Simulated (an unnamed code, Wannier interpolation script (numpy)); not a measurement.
**Spin Hall response of honeycomb GaP sheet capped with I on both sides**

Aim: the intrinsic spin Hall conductivity of honeycomb GaP sheet capped with I on both sides and its change with filling.

Calculated with the unnamed code; PBE, plane waves, spinors with spin–orbit coupling; Wannier interpolation.

### 1. The structure

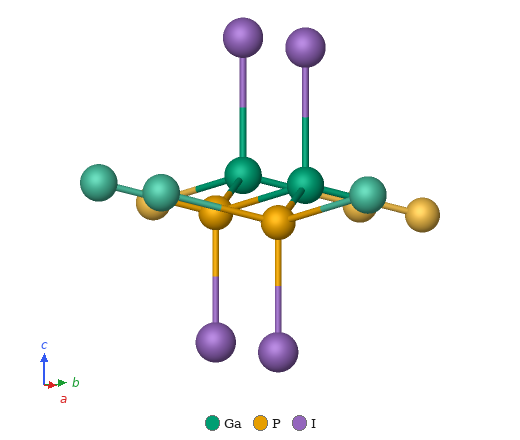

The starting structure, seen from the side, with the c axis up (gallium teal, phosphorus orange, iodine purple). 2×1×1 cells are drawn. Some periodic images of atoms are drawn too.

The cell holds 4 atoms: 1 Ga, 1 P and 2 I. Its edges and angles: a = 4.019 Å, b = 4.019 Å, c = 18.670 Å, α = 90.0°, β = 90.0°, γ = 120.0°. own sheet built from covalent radii, 13 A of vacuum; start for a relaxation. Vacuum lies along c.

 

### 2. Coarse relaxation

The built sheet is only a guess, so atoms and in-plane cell are relaxed first, cheaply: no spin–orbit coupling and a coarse mesh. The height of the cell is held.

input.yaml

```yaml
crystal:
  lattice:
    - [4.019224, 0.0, 0.0]
    - [-2.009612, 3.48075, 0.0]
    - [0.0, 0.0, 18.67]
  atoms:
    - { symbol: Ga, position: [0.33333333, 0.66666667, 0.51405999] }
    - { symbol: P, position: [0.66666667, 0.33333333, 0.48192287] }
    - { symbol: I, position: [0.33333333, 0.66666667, 0.65385645] }
    - { symbol: I, position: [0.66666667, 0.33333333, 0.35016069] }
kpoints:
  mp_grid: { grid: [5, 5, 1] }
scf:
  occupations: { method: fermi_dirac, width: 0.05 }
  max_iter: 100
hamiltonian:
  xc: pbe
relax:
  adjacent_minimum: "off"
  f_tol: 0.05
  max_steps: 40
  cell: { fix: [c, alpha, beta] }
```

On the command line:

```sh
$ dft run input.yaml --threads 4 --pin off --max-ram 10240MiB --backend cpu --events-out ev --progress --plain --runs-dir out
```

Numbers of over 12 decimals in the logs are rounded to 6 here.

Output:

```text
Engine: dft, aarch64-unknown-linux-gnu
Pseudopotentials: kind: paw
Pseudopotential: Ga, paw, valence charge 13, recommended cutoff 420 eV (normal), Ga.paw
Pseudopotential: P, paw, valence charge 5, recommended cutoff 420 eV (normal), P.paw
Pseudopotential: I, paw, valence charge 17, recommended cutoff 420 eV (normal), I.paw
Functional definition: PBE
  parameter kappa = 0.804
[...]
cell:  # Å, volume = 276.1180 Å³
    - [4.132472, 0, 0]
    - [-2.066236, 3.578826, 0]
    - [0, 0, 18.67]
  atoms:
    - { symbol: Ga, position: [0.333333, 0.666667, 0.517726] }
    - { symbol: P, position: [0.666667, 0.333333, 0.480557] }
    - { symbol: I, position: [0.333333, 0.666667, 0.652935] }
    - { symbol: I, position: [0.666667, 0.333333, 0.348782] }
[key lines of the parts left out:]
SCF converged after 9 iterations
Free energy (F): -19565.350441 eV
Fermi energy:    0.110244 eV
P = ⅓ Tr σ = 0.0537 GPa (0.537 kbar)
```

The job ended after 4.9 s (4 threads of Arm Neoverse V2, shared host; peak memory 0.55 GiB).

The steps of the relaxation:

| step | energy less that of the first step (eV) | largest force component (eV/Å) | pressure (GPa) | volume (Å³) |
| --- | --- | --- | --- | --- |
| 1 | 0.0000 | 0.9607 | 0.82 | 261.19 |
| 2 | -0.0894 | 0.3558 | 0.26 | 270.31 |
| 3 | -0.1028 | 0.0497 | -0.01 | 274.70 |
| 4 | -0.1033 | 0.0495 | 0.05 | 276.12 |
| 5* | -0.1044 | 0.0493 | 0.05 | 276.12 |

Relaxation steps marked * repeat the geometry before them on a plane-wave basis chosen anew for their cell, so energy and pressure can jump there.

The run keeps the 6 symmetry operations that it works with, so distortions that break them were not tested.

| cell as run | before | after | change |
| --- | --- | --- | --- |
| a (Å) | 4.019 | 4.132 | +2.8 % |
| b (Å) | 4.019 | 4.132 | +2.8 % |

The atoms that moved most (Å, along periodic axes as changes of fractional coordinates times the final cell, across vacuum about the mean position):

| atom | dx | dy | dz | length |
| --- | --- | --- | --- | --- |
| Ga1 | 0.000 | 0.000 | 0.068 | 0.068 |
| I4 | 0.000 | 0.000 | -0.026 | 0.026 |
| P2 | 0.000 | 0.000 | -0.026 | 0.026 |
| I3 | 0.000 | 0.000 | -0.017 | 0.017 |

The relaxed structure:

```cif
data_structure
_symmetry_space_group_name_H-M 'P 1'
_symmetry_Int_Tables_number 1
_cell_length_a 4.1325
_cell_length_b 4.1325
_cell_length_c 18.6700
_cell_angle_alpha 90.000
_cell_angle_beta 90.000
_cell_angle_gamma 120.000
_cell_volume 276.12
loop_
_atom_site_label
_atom_site_type_symbol
_atom_site_fract_x
_atom_site_fract_y
_atom_site_fract_z
_atom_site_occupancy
Ga1 Ga 0.33333 0.66667 0.51773 1
P2 P 0.66667 0.33333 0.48056 1
I3 I 0.33333 0.66667 0.65293 1
I4 I 0.66667 0.33333 0.34878 1
```

### 3. Relaxation

A finer mesh and a tighter force limit carry the relaxation on; a new start also renews the basis for the changed cell.

input.yaml

```yaml
crystal:
  lattice:
    - [4.132471911, 0.0, 0.0]
    - [-2.0662359555, 3.5788256553, 0.0]
    - [0.0, 0.0, 18.67]
  atoms:
    - { symbol: Ga, position: [0.3333333333, 0.6666666667, 0.5177261051] }
    - { symbol: P, position: [0.6666666667, 0.3333333333, 0.4805570018] }
    - { symbol: I, position: [0.3333333333, 0.6666666667, 0.6529349387] }
    - { symbol: I, position: [0.6666666667, 0.3333333333, 0.3487819544] }
kpoints:
  mp_grid: { grid: [7, 7, 1] }
scf:
  occupations: { method: fermi_dirac, width: 0.05 }
  max_iter: 100
hamiltonian:
  xc: pbe
relax:
  adjacent_minimum: "off"
  f_tol: 0.01
  max_steps: 60
  cell: { fix: [c, alpha, beta] }
```

Output:

```text
[...]
Crystal: 4 atoms, lattice volume = 276.118 Å³
Basis set: ecut = 420 eV, 5319 PW (Γ), exchange–correlation on 60×60×250 points (8 copies of the dense FFT grid, shifted against one another)
Bands: 32, of which v1, the nominal top of the filled ones, is band 26 counted from 1 (25 counted from 0)
Symmetry: 6 space group operations
[...]
k-points: 8 of 49 (time reversal used)
[...]
--- Relaxed structure (3 steps of the walk, 3 accepted, 1 SCFs on fresh bases) ---
[...]
cell:  # Å, volume = 275.3839 Å³
    - [4.126975, -4.068665224611173e-19, 0]
    - [-2.063487, 3.574065, 0]
    - [0, 0, 18.67]
  atoms:
    - { symbol: Ga, position: [0.333333, 0.666667, 0.518131] }
    - { symbol: P, position: [0.666667, 0.333333, 0.480237] }
    - { symbol: I, position: [0.333333, 0.666667, 0.653377] }
    - { symbol: I, position: [0.666667, 0.333333, 0.348254] }
[key lines of the parts left out:]
SCF converged after 8 iterations
Free energy (F): -19565.367574 eV
Fermi energy:    0.156097 eV
P = ⅓ Tr σ = -0.0115 GPa (-0.115 kbar)
```

Wall time 5.5 s (4 threads); peak memory 0.58 GiB.

The steps of the relaxation:

| step | energy less that of the first step (eV) | largest force component (eV/Å) | pressure (GPa) | volume (Å³) |
| --- | --- | --- | --- | --- |
| 1 | 0.0000 | 0.0581 | 0.03 | 276.12 |
| 2 | -0.0001 | 0.0627 | -0.07 | 274.97 |
| 3 | -0.0007 | 0.0058 | -0.01 | 275.38 |
| 4* | -0.0006 | 0.0059 | -0.01 | 275.38 |

Relaxation steps marked * repeat the geometry before them on a plane-wave basis chosen anew for their cell, so energy and pressure can jump there.

Forces are held to the 6 operations that the run works with; a distortion that breaks them can't arise in this run.

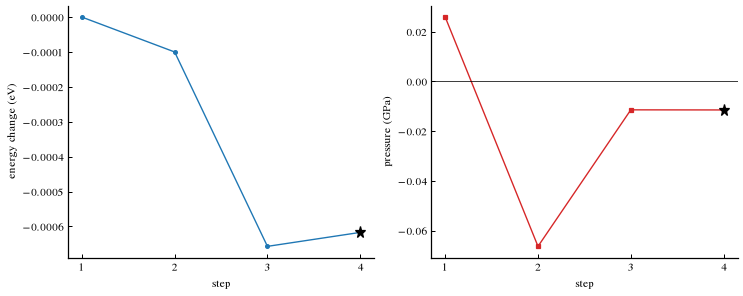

Energy and pressure along the relaxation. Stars mark steps on a basis chosen anew.

| cell as run | before | after | change |
| --- | --- | --- | --- |
| a (Å) | 4.132 | 4.127 | -0.1 % |
| b (Å) | 4.132 | 4.127 | -0.1 % |

Final coordinates:

```cif
data_structure
_symmetry_space_group_name_H-M 'P 1'
_symmetry_Int_Tables_number 1
_cell_length_a 4.1270
_cell_length_b 4.1270
_cell_length_c 18.6700
_cell_angle_alpha 90.000
_cell_angle_beta 90.000
_cell_angle_gamma 120.000
_cell_volume 275.38
loop_
_atom_site_label
_atom_site_type_symbol
_atom_site_fract_x
_atom_site_fract_y
_atom_site_fract_z
_atom_site_occupancy
Ga1 Ga 0.33333 0.66667 0.51813 1
P2 P 0.66667 0.33333 0.48024 1
I3 I 0.33333 0.66667 0.65338 1
I4 I 0.66667 0.33333 0.34825 1
```

The relaxations use PAW potentials, the runs below norm-conserving ones.

### 4. Self-consistent run

A spin Hall current needs spin–orbit coupling here, so the states are spinors from the start. The run fixes the density and the energy scale for the windows of the Wannier step. A path through the zone is solved too, as a test for the model.

input.yaml

```yaml
crystal:
  lattice:
    - [4.1269748192, 0.0, 0.0]
    - [-2.0634874096, 3.5740650342, 0.0]
    - [0.0, 0.0, 18.67]
  atoms:
    - { symbol: Ga, position: [0.3333333333, 0.6666666667, 0.5181311881] }
    - { symbol: P, position: [0.6666666667, 0.3333333333, 0.4802372374] }
    - { symbol: I, position: [0.3333333333, 0.6666666667, 0.6533773489] }
    - { symbol: I, position: [0.6666666667, 0.3333333333, 0.3482542256] }
kpoints:
  mp_grid: { grid: [6, 6, 1] }
  band_path:
    path:
      - [0.0, 0.0, 0.0]
      - [0.5, 0.0, 0.0]
      - [0.3333333333, 0.3333333333, 0.0]
      - [0.0, 0.0, 0.0]
    npoints: 15
scf:
  occupations: { method: fermi_dirac, width: 0.05 }
  n_extra_bands: 12
  max_iter: 120
hamiltonian:
  xc: pbe
  pseudopotentials: { kind: nc_fr }
magnetization:
  noncollinear: true
  spin_orbit: true
basis:
  ecutwfc: "800 eV"
output:
  write_bands: true
  eigenvalues: true
checkpoint:
  write: ck
```

Output:

```text
Warning: basis.ecutwfc = 800 eV is below the records' recommended 1088.45545 eV, and the density's cutoff is lower with it unless basis.ecutrho_ratio is high enough to keep the records' density cutoff: compare with a run at a higher cutoff
[...]
non-collinear run that drives no moment, with spin-orbit: no starting moment large enough to seed its density (crystal.atoms[].spin), no starting occupations that ask for one, no magnetisation constraint and no magnetic field, so the semilocal B_xc is pinned to zero
Crystal: 4 atoms, lattice volume = 275.384 Å³
Basis set: ecut = 800 eV, 14259 PW (Γ)
Bands: 44, of which v1, the nominal top of the filled ones, is band 32 counted from 1 (31 counted from 0)
Symmetry: 6 space group operations + 6 with time reversal
[...]
k-points: 7 of 36 (time reversal used)
Projection manifold: j_resolved (fully-relativistic pseudo-atomic orbitals)
[...]
SCF iter   1: F=—  HF=-2974.006868 eV  |F-HF|=—  |Δ(HF+E_count)|=         —  Δρ=1.92e-2  dr2=1.37e0  dr2_m=0.00e0 (ungated)  ethr=3.10e-3  |M|=0.00e0 ∫|m|=0.00e0 μB  |m|>n=0.0e0 m-floor=0.0e0 τ_xc=0.0e0  β_m=1.00  ⟨swp⟩=11.1  Hψ=2107  notcnv=0  defer=6
[...]
spin=Noncollinear: LDOS preconditioning applied to the charge; magnetization (m_x, m_y, m_z) channels mix plain (no charge-response kernel on spin).
SCF iter   2: F=—  HF=-2973.889042 eV  |F-HF|=—  |Δ(HF+E_count)|=   1.18e-1  Δρ=1.04e-2  dr2=1.07e0  dr2_m=0.00e0 (ungated)  ethr=3.10e-3  |M|=0.00e0 ∫|m|=0.00e0 μB  |m|>n=0.0e0 m-floor=0.0e0 τ_xc=0.0e0  β_m=0.48  ⟨swp⟩=3.7  Hψ=686  notcnv=0  defer=40
[...]
spin=Noncollinear: Resta preconditioning applied to the charge; magnetization (m_x, m_y, m_z) channels mix plain (no charge-response kernel on spin).
SCF iter   3: F=—  HF=-2973.703322 eV  |F-HF|=—  |Δ(HF+E_count)|=   1.86e-1  Δρ=4.18e-3  dr2=1.72e-1  dr2_m=0.00e0 (ungated)  ethr=3.10e-3  |M|=0.00e0 ∫|m|=0.00e0 μB  |m|>n=0.0e0 m-floor=0.0e0 τ_xc=0.0e0  β_m=0.43  ⟨swp⟩=4.0  Hψ=688  notcnv=0  defer=26
[...]
SCF iter   9: F=-2973.683933 eV  HF=-2973.683933 eV  |F-HF|=2.50e-8  |Δ(HF+E_count)|=   1.35e-6  Δρ=4.91e-6  dr2=8.84e-8  dr2_m=0.00e0 (ungated)  ethr=3.13e-10  |M|=0.00e0 ∫|m|=0.00e0 μB  |m|>n=0.0e0 m-floor=0.0e0 τ_xc=0.0e0  ⟨swp⟩=14.9  Hψ=1607  notcnv=0
SCF 1 converged in 9 iterations: F = -2973.683933 eV  dr2 = 8.84e-8
NSCF: frozen V_eff on 46 k-points
SCF converged after 9 iterations
Magnetization: |M| = 0.0000 μB,  M = (+0.0000, +0.0000, +0.0000) μB
Absolute magnetization: 0.0000 μB (∫|m|)
  site 0: m = (+0.0000, +0.0000, +0.0000) μB, |m| = 0.0000 μB  (R = 1.03 Å)
  site 1: m = (+0.0000, +0.0000, +0.0000) μB, |m| = 0.0000 μB  (R = 1.02 Å)
  site 2: m = (+0.0000, +0.0000, +0.0000) μB, |m| = 0.0000 μB  (R = 1.04 Å)
  site 3: m = (+0.0000, +0.0000, +0.0000) μB, |m| = 0.0000 μB  (R = 1.02 Å)
Free energy (F): -2973.683933 eV
[...]
Internal energy: -2973.681437 eV  (E = F + TS)
E sigma→0 (E₀):  -2973.682685 eV
Entropy (-TS):   -0.002496 eV (-0.624 meV/atom)
Fermi energy:    -0.191915 eV
[...]
--- Band table (eV; the first three rows and the last of 7) ---
  k-point 0: bands = [... 28 lower, -0.6472, -0.6472, -0.3024, -0.3024, -0.0965, -0.0965, 0.8887, 0.8887, ... 8 higher]
  k-point 1: bands = [... 28 lower, -1.0141, -1.0105, -0.4675, -0.4473, 0.7937, 0.8195, 1.1151, 1.1269, ... 8 higher]
  k-point 2: bands = [... 28 lower, -1.4474, -1.4385, -0.7783, -0.7732, 0.8706, 0.8848, 1.3511, 1.3525, ... 8 higher]
  k-point 6: bands = [... 28 lower, -2.3251, -2.0685, -2.0164, -1.9089, 1.4241, 1.4579, 2.6934, 2.7246, ... 8 higher]
```

It took 59 s on 4 threads; peak memory 2.5 GiB.

This step gave:

```yaml
fermi_energy: -0.1919 eV
gap_the_smaller_of_mesh_and_path: 0.106 eV
```

The run, held to time reversal, converged; its Fermi energy lies at -0.19 eV on this program's zero.

The cutoff lies under the one recommended for these potentials, to save time; total energies need not be converged at it.

### 5. Topological invariants

The run restarts from the converged density, follows the filled states over planes of the zone, and reads parities where the symmetry of the state allows it.

input.yaml, the sections that differ from step 4:

```yaml
kpoints:
  mp_grid: { grid: [6, 6, 1] }
checkpoint:
  read: ck
output:
  topological_invariants: true
# crystal, scf, hamiltonian, magnetization, basis: as in step 4
```

Output:

```text
[...]
Crystal: 4 atoms, lattice volume = 275.384 Å³
Basis set: ecut = 800 eV, 14259 PW (Γ)
Bands: 44, of which v1, the nominal top of the filled ones, is band 32 counted from 1 (31 counted from 0)
Symmetry: 6 space group operations + 6 with time reversal
[...]
k-points: 7 of 36 (time reversal used)
[...]
--- Topological invariants of the lowest 32 bands, as many as the electrons (of this functional, at the state reached) ---
  two sampled axes: the sheet's index is ν = 1
  bands 32 and 33 are separated throughout the plane, as estimated from the states at the SCF's k-points
  smallest direct gap kept (no minimum is searched for): 0.1258 eV, known to 1.9e-3 eV, at k = (0.0208, 0.0208, 0.0000) in reciprocal vectors
  plane       ν
  k3 = 0      1
[key lines of the parts left out:]
Converged-ψ floor refinement (derivative, response, wavefunction or occupation consumer): ⟨swp⟩=8.7  Hψ=2737  notcnv=0
SCF converged after 3 iterations
Magnetization: |M| = 0.0000 μB,  M = (+0.0000, +0.0000, +0.0000) μB
Free energy (F): -2973.683933 eV
Fermi energy:    -0.191938 eV
```

It took 43 s on 4 threads; peak memory 2.3 GiB; 2.7 min of CPU time.

Planes of the zone:

| normal | place | result |
| --- | --- | --- |
| b3 | centre | ν = 1 |

The Z₂ index is 1: the filled bands are those of a quantum spin Hall system, with protected edge states across the direct gap.

### 6. Wannier functions

Hall sums need up to millions of k-points, far too many to solve directly. Wannier functions carry the Hamiltonian from a coarse mesh to any point. States in the frozen window are kept exactly on the mesh, and the wide outer window gives the s and p orbitals states to project on.

Trial orbitals: Ga 4s, Ga 4p, P 3s, P 3p, I 5s and I 5p (32 spinor functions). The windows are counted from -0.15 eV, midway between the highest filled and the lowest empty state of the run before: outer to 10.8 eV above it, frozen to 3.0 eV.

Changes to input.yaml since step 5:

```diff
@@ -26,3 +26,14 @@
   read: ck
+  post_process_only: true
 output:
-  topological_invariants: true
+  wannier:
+    kmesh: [4, 4, 1]
+    projections:
+      - { species: Ga, l: s, shell: 4 }
+      - { species: Ga, l: p, shell: 4 }
+      - { species: P, l: s, shell: 3 }
+      - { species: P, l: p, shell: 3 }
+      - { species: I, l: s, shell: 5 }
+      - { species: I, l: p, shell: 5 }
+    seedname: w
+    disentanglement: { window: [-14.18, 10.65], frozen_window: [-14.18, 2.9] }
```

Output:

```text
[...]
Crystal: 4 atoms, lattice volume = 275.384 Å³
Basis set: ecut = 800 eV, 14259 PW (Γ)
Bands: 44, of which v1, the nominal top of the filled ones, is band 32 counted from 1 (31 counted from 0)
Symmetry: 6 space group operations + 6 with time reversal
[...]
k-points: 7 of 36 (time reversal used)
Projection manifold: j_resolved (fully-relativistic pseudo-atomic orbitals)
[...]
SCF 1: post-processed at a frozen density
[...]
the Wannier pass solved 6 of the 16 points of its mesh, and has the states at the others by symmetry: states obtained by the crystal's operations at points that were solved too leave a residual of 7.59e-14 eV (read by the count's bands and the next), within 6.67e-6 eV
[...]
post-processed at a frozen density (a non-self-consistent diagonalisation pass)
Frozen density: held to its close (this run's Kohn–Sham map moves it by 1.014 times the closing residual that it is held to, a close tighter than 2.5e-8 e/Å³ being held as that figure; up to 4 times is held)
Magnetization: |M| = 0.0000 μB,  M = (+0.0000, +0.0000, +0.0000) μB
Absolute magnetization: 0.0000 μB (∫|m|)
  site 0: m = (+0.0000, +0.0000, +0.0000) μB, |m| = 0.0000 μB  (R = 1.03 Å)
  site 1: m = (+0.0000, +0.0000, +0.0000) μB, |m| = 0.0000 μB  (R = 1.02 Å)
  site 2: m = (+0.0000, +0.0000, +0.0000) μB, |m| = 0.0000 μB  (R = 1.04 Å)
  site 3: m = (+0.0000, +0.0000, +0.0000) μB, |m| = 0.0000 μB  (R = 1.02 Å)
Free energy (F): -2973.683933 eV
[...]
Internal energy: -2973.681437 eV  (E = F + TS)
E sigma→0 (E₀):  -2973.682685 eV
Entropy (-TS):   -0.002496 eV (-0.624 meV/atom)
Fermi energy:    -0.191915 eV
[...]
--- Band table (eV; the first three rows and the last of 7) ---
  k-point 0: bands = [... 28 lower, -0.6472, -0.6472, -0.3024, -0.3024, -0.0965, -0.0965, 0.8887, 0.8887, ... 8 higher]
  k-point 1: bands = [... 28 lower, -1.0141, -1.0105, -0.4675, -0.4473, 0.7937, 0.8195, 1.1151, 1.1269, ... 8 higher]
  k-point 2: bands = [... 28 lower, -1.4474, -1.4385, -0.7783, -0.7732, 0.8706, 0.8848, 1.3511, 1.3525, ... 8 higher]
  k-point 6: bands = [... 28 lower, -2.3251, -2.0685, -2.0164, -1.9089, 1.4241, 1.4579, 2.6934, 2.7246, ... 8 higher]
```

Run time: 99 s. Hardware: 4 threads; peak memory 3 GiB.

The run wrote the overlaps, projections and energies for the next step.

(Continued in part 2 of 2.)

[Logs and program files are shortened in this print: banners, set-up blocks, solver, clock and traceback lines can be left out without a mark of their own.]

[Logs are printed without paths, hosts, clocks, repeated set-up lines and the standing remarks that a program may print on its own settings, such as how far it seeks lower states.]

[Hosts, paths, dates, database ids (printed as entryN), source tags and the programs' standing remarks are cut or masked in the printed files.]

[Where a cell is said to come from a database of computed structures, the database is the Materials Project.]

[Lattice constants of own cells that a recipe calls measured were typed without a cited source.]
